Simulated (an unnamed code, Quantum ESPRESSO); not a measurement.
# CO2 (invented, CdI2 type): band edges in two programs

Wanted: the same band-edge quantities of CO2 (invented, CdI2 type) from two programs at one cell.

Calculated with Quantum ESPRESSO 7.5 and the unnamed code; DFT PBEsol, scalar-relativistic, plane waves, GBRV ultrasoft pseudopotentials, in the first sound run; inputs show where later runs differ.

## (1) Set-up

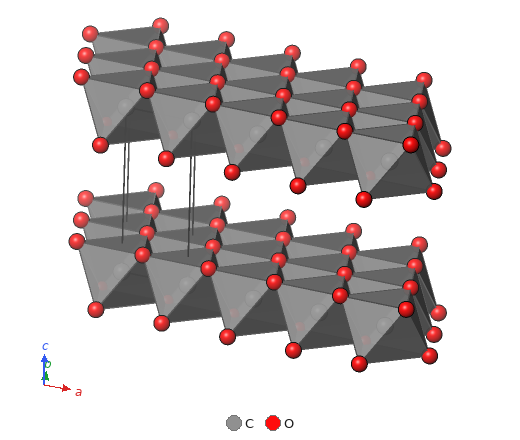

Start, viewed slightly off an axis; carbon grey, oxygen red. 4×2×1 cells are drawn. Some periodic images of atoms are drawn too.

## (2) Ground state, Quantum ESPRESSO

The self-consistent density of the unstrained cell, on which its band runs build.

File scf.in:

```
&CONTROL
  calculation = 'scf'
  prefix      = 'x'
  outdir      = './tmp'
  pseudo_dir  = './pseudo'
  tprnfor     = .true.
  tstress     = .true.
/
&SYSTEM
  ibrav       = 0
  nat         = 3
  ntyp        = 2
  ecutwfc     = 45.0
  ecutrho     = 270.0
  occupations = 'fixed'
  nbnd        = 10
/
&ELECTRONS
  conv_thr         = 1.0d-12
  mixing_beta      = 0.7
  electron_maxstep = 100
/
ATOMIC_SPECIES
 C      12.0110  C.upf
 O      15.9990  O.upf
CELL_PARAMETERS angstrom
     2.348070461    0.000000000    0.000000000
    -1.174035231    2.033488669    0.000000000
     0.000000000    0.000000000    5.103641151
ATOMIC_POSITIONS crystal
 C      0.000000000   0.000000000   0.000000000
 O      0.333333333   0.666666667   0.171556534
 O      0.666666667   0.333333333   0.828443466
K_POINTS automatic
 12 12 4 0 0 0
```

On the command line:

```console
> OMP_NUM_THREADS=1 mpirun -n 4 pw.x -nk 4 -in scf.in > scf.out
```

Output:

```text
Program PWSCF v.7.5

     This program is part of the open-source Quantum ESPRESSO suite
     for quantum simulation of materials; please cite
         "P. Giannozzi et al., J. Phys.:Condens. Matter 21 395502 (2009);
         "P. Giannozzi et al., J. Phys.:Condens. Matter 29 465901 (2017);
         "P. Giannozzi et al., J. Chem. Phys. 152 154105 (2020);
     in publications or presentations arising from this work. More details at

     Message from routine setup:
     using ibrav=0 with symmetry is DISCOURAGED, use correct ibrav instead

     G-vector sticks info
     --------------------
     sticks:   dense  smooth     PW     G-vecs:    dense   smooth      PW
     Sum         367     253     85                12357     6761    1295

     Using Slab Decomposition

     bravais-lattice index     =            0
     lattice parameter (alat)  =       4.4372  a.u.
     unit-cell volume          =     164.4484 (a.u.)^3
     number of atoms/cell      =            3
     number of atomic types    =            2
     number of electrons       =        16.00
     number of Kohn-Sham states=           10
     kinetic-energy cutoff     =      45.0000  Ry
     charge density cutoff     =     270.0000  Ry
     scf convergence threshold =      1.0E-12
     mixing beta               =       0.7000
     number of iterations used =            8  plain     mixing
     Exchange-correlation= SLA  PW   PSX  PSC
                           (   1   4  10   8   0   0   0)

     celldm(1)=   4.437210  celldm(2)=   0.000000  celldm(3)=   0.000000
     celldm(4)=   0.000000  celldm(5)=   0.000000  celldm(6)=   0.000000

     crystal axes: (cart. coord. in units of alat)
               a(1) = (   1.000000   0.000000   0.000000 )
               a(2) = (  -0.500000   0.866025   0.000000 )
               a(3) = (   0.000000   0.000000   2.173547 )

     reciprocal axes: (cart. coord. in units 2 pi/alat)
               b(1) = (  1.000000  0.577350 -0.000000 )
               b(2) = (  0.000000  1.154701  0.000000 )
               b(3) = (  0.000000 -0.000000  0.460077 )

     PseudoPot. # 1 for C  read from file:
     ./pseudo/C.upf
     Pseudo is Ultrasoft + core correction, Zval =  4.0
     Using radial grid of  721 points,  4 beta functions with:
                l(1) =   0
                l(2) =   0
                l(3) =   1
                l(4) =   1
     Q(r) pseudized with  8 coefficients,  rinner =    1.100   1.100   1.100

     PseudoPot. # 2 for O  read from file:
     ./pseudo/O.upf
     Pseudo is Ultrasoft + core correction, Zval =  6.0
     Using radial grid of  737 points,  5 beta functions with:
                l(1) =   0
                l(2) =   0
                l(3) =   1
                l(4) =   1
                l(5) =   2
     Q(r) pseudized with  8 coefficients,  rinner =    0.900   0.900   0.900
                                                       0.900   0.900

     atomic species   valence    mass     pseudopotential
     C                 4.00    12.01100     C ( 1.00)
     O                 6.00    15.99900     O ( 1.00)

     12 Sym. Ops., with inversion, found

   Cartesian axes

     site n.     atom                  positions (alat units)
         1        C      tau(   1) = (   0.0000000   0.0000000   0.0000000  )
         2        O      tau(   2) = (  -0.0000000   0.5773503   0.3728862  )
         3        O      tau(   3) = (   0.5000000   0.2886751   1.8006607  )

     number of k points=    69
                       cart. coord. in units 2pi/alat
        k(    1) = (   0.0000000   0.0000000   0.0000000), wk =   0.0034722
        k(    2) = (   0.0000000   0.0000000   0.1150194), wk =   0.0069444
        k(    3) = (   0.0000000   0.0000000  -0.2300387), wk =   0.0034722
        k(    4) = (   0.0000000   0.0962250   0.0000000), wk =   0.0208333
        k(    5) = (   0.0000000   0.0962250   0.1150194), wk =   0.0208333
        k(    6) = (   0.0000000   0.0962250  -0.2300387), wk =   0.0208333
        k(    7) = (   0.0000000   0.1924501   0.0000000), wk =   0.0208333
        k(    8) = (   0.0000000   0.1924501   0.1150194), wk =   0.0208333
        k(    9) = (   0.0000000   0.1924501  -0.2300387), wk =   0.0208333
        k(   10) = (   0.0000000   0.2886751   0.0000000), wk =   0.0208333
        k(   11) = (   0.0000000   0.2886751   0.1150194), wk =   0.0208333
        k(   12) = (   0.0000000   0.2886751  -0.2300387), wk =   0.0208333
        k(   13) = (   0.0000000   0.3849002   0.0000000), wk =   0.0208333
        k(   14) = (   0.0000000   0.3849002   0.1150194), wk =   0.0208333
        k(   15) = (   0.0000000   0.3849002  -0.2300387), wk =   0.0208333
        k(   16) = (   0.0000000   0.4811252   0.0000000), wk =   0.0208333
[...]
k(   62) = (   0.0000000   0.4811252  -0.1150194), wk =   0.0208333
        k(   63) = (  -0.0833333   0.2405626  -0.1150194), wk =   0.0416667
        k(   64) = (  -0.0833333   0.3367877  -0.1150194), wk =   0.0416667
        k(   65) = (  -0.0833333   0.4330127  -0.1150194), wk =   0.0416667
        k(   66) = (  -0.0833333   0.5292377  -0.1150194), wk =   0.0416667
        k(   67) = (  -0.1666667   0.3849002  -0.1150194), wk =   0.0416667
        k(   68) = (  -0.1666667   0.4811252  -0.1150194), wk =   0.0416667
        k(   69) = (  -0.2500000   0.5292377  -0.1150194), wk =   0.0416667

     Dense  grid:    12357 G-vectors     FFT dimensions: (  24,  24,  54)

     Smooth grid:     6761 G-vectors     FFT dimensions: (  20,  20,  45)

     Check: negative core charge=   -0.000004

     Initial potential from superposition of free atoms

     starting charge      16.0000, renormalised to      16.0000
     Starting wfcs are   12 randomized atomic wfcs

     per-process dynamical memory:    15.6 Mb

     Self-consistent Calculation

     iteration #  1     ecut=    45.00 Ry     beta= 0.70
     Davidson diagonalization with overlap
     ethr =  1.00E-02,  avg # of iterations =  2.0

     total energy              =     -75.40658698 Ry
     estimated scf accuracy    <       0.35623177 Ry

     iteration #  2     ecut=    45.00 Ry     beta= 0.70
     Davidson diagonalization with overlap
     ethr =  2.23E-03,  avg # of iterations =  3.4

     total energy              =     -75.47560871 Ry
     estimated scf accuracy    <       0.62724663 Ry

     iteration #  3     ecut=    45.00 Ry     beta= 0.70
     Davidson diagonalization with overlap
     ethr =  2.23E-03,  avg # of iterations =  2.4

     total energy              =     -75.57966815 Ry
     estimated scf accuracy    <       0.00284982 Ry

     iteration #  4     ecut=    45.00 Ry     beta= 0.70
[...]
-19.9962 -14.4409  -2.2571   2.9669   2.9669   3.7465   4.1851   4.1851
    11.0403  11.0602

          k = 0.0000 0.0000 0.1150 (   855 PWs)   bands (ev):

   -19.9917 -14.4614  -2.0742   2.9663   2.9663   3.3894   4.1863   4.1863
    11.0330  11.3426

          k = 0.0000 0.0000-0.2300 (   848 PWs)   bands (ev):

   -19.9871 -14.4817  -1.8726   2.9659   2.9659   3.0280   4.1875   4.1875
    11.0330  11.6115

          k = 0.0000 0.0962 0.0000 (   841 PWs)   bands (ev):

   -19.8152 -14.3010  -2.1557   1.8059   2.4000   3.6109   3.9369   4.4532
    11.3769  11.5304

          k = 0.0000 0.0962 0.1150 (   843 PWs)   bands (ev):

   -19.8108 -14.3211  -1.9823   1.8184   2.4012   3.3511   3.8544   4.4515
    11.3888  11.6755

          k = 0.0000 0.0962-0.2300 (   848 PWs)   bands (ev):

   -19.8063 -14.3410  -1.7909   1.8039   2.4008   3.0895   3.7984   4.4528
    11.4023  11.7279

          k = 0.0000 0.1925 0.0000 (   844 PWs)   bands (ev):

   -19.2780 -13.9042  -1.9636  -0.4514   1.4131   2.4552   3.9603   4.6545
    11.0524  12.3764

          k = 0.0000 0.1925 0.1150 (   837 PWs)   bands (ev):

   -19.2736 -13.9228  -1.8474  -0.3990   1.4147   2.4409   3.6811   4.6508
    11.0557  12.5216

          k = 0.0000 0.1925-0.2300 (   840 PWs)   bands (ev):

   -19.2693 -13.9413  -1.7006  -0.4043   1.4152   2.4838   3.4052   4.6505
    11.0505  12.5868

          k = 0.0000 0.2887 0.0000 (   836 PWs)   bands (ev):

   -18.4042 -13.3386  -3.2399  -1.5038   0.4632   1.0840   4.0955   4.6056
    10.4843  12.9818

          k = 0.0000 0.2887 0.1150 (   835 PWs)   bands (ev):

   -18.4000 -13.3546  -3.2531  -1.3878   0.4650   1.1351   3.8552   4.6007
    10.5108  13.0761

          k = 0.0000 0.2887-0.2300 (   832 PWs)   bands (ev):

   -18.3959 -13.3701  -3.2446  -1.3341   0.4659   1.2227   3.6741   4.5985
    10.5052  13.1461

          k = 0.0000 0.3849 0.0000 (   840 PWs)   bands (ev):

   -17.2422 -12.8387  -5.2877  -2.3267  -0.2900   0.7034   4.1505   4.4386
     9.9521  13.1236

          k = 0.0000 0.3849 0.1150 (   839 PWs)   bands (ev):

   -17.2383 -12.8501  -5.2981  -2.3088  -0.2882   0.8216   3.9824   4.4330
     9.9850  13.1827

          k = 0.0000 0.3849-0.2300 (   840 PWs)   bands (ev):

   -17.2346 -12.8605  -5.3030  -2.3159  -0.2869   0.9348   3.9027   4.4294
     9.9790  13.2546

          k = 0.0000 0.4811 0.0000 (   844 PWs)   bands (ev):

   -15.9273 -12.8649  -6.4298  -3.6842  -0.7674   1.1099   4.0705   4.2858
[...]
k = 0.0000 0.4811 0.1150 (   840 PWs)   bands (ev):

[...]
k = 0.0000 0.4811-0.2300 (   836 PWs)   bands (ev):

[...]
k = 0.0000-0.5774 0.0000 (   844 PWs)   bands (ev):

[...]
k = 0.0000-0.5774 0.1150 (   828 PWs)   bands (ev):

[...]
k = 0.0000-0.5774-0.2300 (   852 PWs)   bands (ev):

[...]
k = 0.0833 0.1443 0.0000 (   843 PWs)   bands (ev):

[...]
k = 0.0833 0.1443 0.1150 (   838 PWs)   bands (ev):

[...]
k = 0.0833 0.1443-0.2300 (   834 PWs)   bands (ev):

[...]
k = 0.0833 0.2406 0.0000 (   835 PWs)   bands (ev):

[...]
k = 0.0833 0.2406 0.1150 (   837 PWs)   bands (ev):

[...]
k = 0.0833 0.2406-0.2300 (   836 PWs)   bands (ev):

[...]
k = 0.0833 0.3368-0.2300 (   836 PWs)   bands (ev):

[...]
k = 0.0833 0.4330-0.2300 (   840 PWs)   bands (ev):

[...]
k = 0.0833 0.5292-0.2300 (   844 PWs)   bands (ev):

[...]
k = 0.1667 0.2887-0.2300 (   836 PWs)   bands (ev):

[...]
k = 0.1667 0.3849-0.2300 (   840 PWs)   bands (ev):

[...]
k = 0.1667 0.4811-0.2300 (   840 PWs)   bands (ev):

[...]
k = 0.1667 0.5774 0.0000 (   834 PWs)   bands (ev):

[...]
k = 0.1667 0.5774 0.1150 (   834 PWs)   bands (ev):

[...]
k = 0.1667 0.5774-0.2300 (   844 PWs)   bands (ev):

[...]
k = 0.2500 0.4330 0.0000 (   837 PWs)   bands (ev):

[...]
k = 0.2500 0.4330 0.1150 (   839 PWs)   bands (ev):

[...]
k = 0.2500 0.4330-0.2300 (   830 PWs)   bands (ev):

[...]
k = 0.2500 0.5292 0.0000 (   832 PWs)   bands (ev):

[...]
k = 0.2500 0.5292 0.1150 (   831 PWs)   bands (ev):

[...]
k = 0.2500 0.5292-0.2300 (   834 PWs)   bands (ev):

[...]
k = 0.3333 0.5774 0.0000 (   825 PWs)   bands (ev):

[...]
k = 0.3333 0.5774 0.1150 (   846 PWs)   bands (ev):

[...]
k = 0.3333 0.5774-0.2300 (   840 PWs)   bands (ev):

[...]
k = 0.0000 0.0962-0.1150 (   843 PWs)   bands (ev):

[...]
k = 0.0000 0.1925-0.1150 (   837 PWs)   bands (ev):

[...]
k = 0.0000 0.2887-0.1150 (   835 PWs)   bands (ev):

[...]
k = 0.0000 0.3849-0.1150 (   839 PWs)   bands (ev):

[...]
k = 0.0000 0.4811-0.1150 (   840 PWs)   bands (ev):

   -15.9243 -12.8684  -6.4399  -3.7017  -0.7658   1.1862   4.0691   4.2810
     9.5731  13.0807

          k =-0.0833 0.2406-0.1150 (   837 PWs)   bands (ev):

   -18.7455 -13.5624  -2.2040  -1.2458  -0.1993   2.4808   3.8902   4.1391
    11.1109  12.5536

          k =-0.0833 0.3368-0.1150 (   837 PWs)   bands (ev):

   -17.7236 -13.0005  -4.2801  -2.0926  -0.4993   1.2558   3.8278   4.3224
    10.6058  13.2375

          k =-0.0833 0.4330-0.1150 (   838 PWs)   bands (ev):

   -16.4640 -12.7126  -5.9653  -3.1878  -0.9229   0.9782   3.7638   4.3634
    10.1573  13.5089

          k =-0.0833 0.5292-0.1150 (   835 PWs)   bands (ev):

   -15.2337 -13.0699  -6.6137  -4.1235  -1.3555   1.1966   3.8535   4.1883
     9.9038  13.4630

          k =-0.1667 0.3849-0.1150 (   837 PWs)   bands (ev):

   -16.7519 -12.6499  -5.1733  -3.5105  -0.8815   0.9242   2.9785   4.5415
    11.1675  13.4329

          k =-0.1667 0.4811-0.1150 (   837 PWs)   bands (ev):

   -15.4692 -12.7127  -6.4645  -3.8633  -1.7268   0.4938   3.2473   4.4558
    10.8930  14.0707

          k =-0.2500 0.5292-0.1150 (   831 PWs)   bands (ev):

   -14.3959 -12.9374  -7.1621  -3.5745  -2.3072  -0.8957   3.4680   4.3047
    11.4694  14.4715

     highest occupied, lowest unoccupied level (ev):     4.6545    9.4432

!    total energy              =     -75.58323484 Ry
     estimated scf accuracy    <          6.4E-14 Ry

     The total energy is the sum of the following terms:
     one-electron contribution =     -49.60985922 Ry
     hartree contribution      =      34.00330930 Ry
     xc contribution           =     -17.85511954 Ry
     ewald contribution        =     -42.12156538 Ry

     convergence has been achieved in  13 iterations

     Forces acting on atoms (cartesian axes, Ry/au):

     atom    1 type  1   force =     0.00000000    0.00000000    0.00000000
     atom    2 type  2   force =     0.00000000    0.00000000   -0.00011584
     atom    3 type  2   force =     0.00000000    0.00000000    0.00011584

     Total force =     0.000164     Total SCF correction =     0.000001

     Computing stress (Cartesian axis) and pressure

          total   stress  (Ry/bohr**3)                   (kbar)     P=       -0.58
  -0.00000573  -0.00000000  -0.00000000           -0.84       -0.00       -0.00
  -0.00000000  -0.00000573  -0.00000000           -0.00       -0.84       -0.00
  -0.00000000  -0.00000000  -0.00000033           -0.00       -0.00       -0.05

     Writing all to output data dir ./tmp/x.save/ :
     XML data file, charge density, pseudopotentials, collected wavefunctions

   JOB DONE.
```

Wall time 3.2 s (4 MPI ranks of Arm Neoverse V2, shared host); peak memory 0.09 GiB; 12 s of CPU time.

A gap read on the k-mesh alone can miss the band edges.

Numbers from this step:

- free energy: -1028.3623 eV
- energy per atom: -342.7874 eV
- volume per atom: 8.123 Å³
- pressure: -0.05767 GPa
- gap on the ground-state mesh: 4.789 eV

At this level the gap is 4.79 eV on the k-mesh of the self-consistent run, which can miss the band edges.

(Continued in part 2 of 5.)

[Launcher and loader lines and one remark on files are left out of these logs.]

[Logs are printed without paths, hosts, clocks, repeated set-up lines and the standing remarks that a program may print on its own settings, such as how far it seeks lower states.]

[Hosts, paths, dates, database ids (printed as entryN), source tags and the programs' standing remarks are cut or masked in the printed files.]
